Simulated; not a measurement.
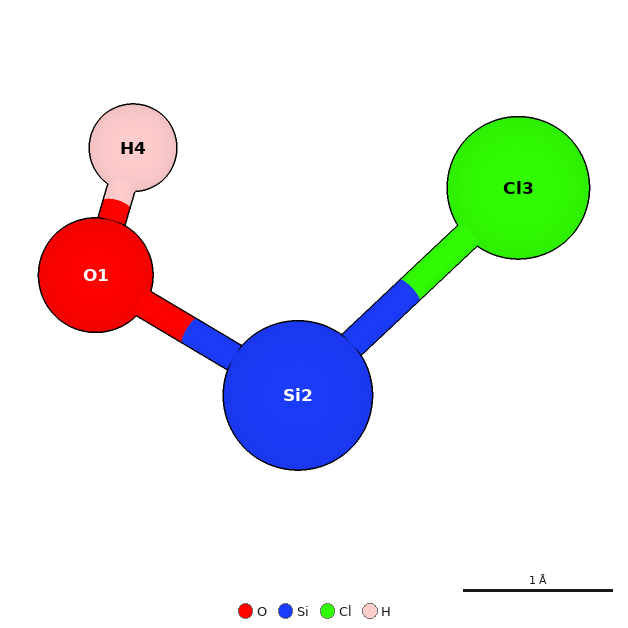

Simulated data, not a measurement (program: the program).

Atoms carry their numbers in the input. Geometry: moved along internal coordinates away from the minimum.

Give the bond lengths.

```csv
bond,length (Å),order
O1–Si2,1.637,single
O1–H4,0.963,single
Si2–Cl3,2.110,single
```

The run behind this (4 atoms in its input) needed 1.3 s of wall time on 2 threads (processor not recorded). The program was a development build.
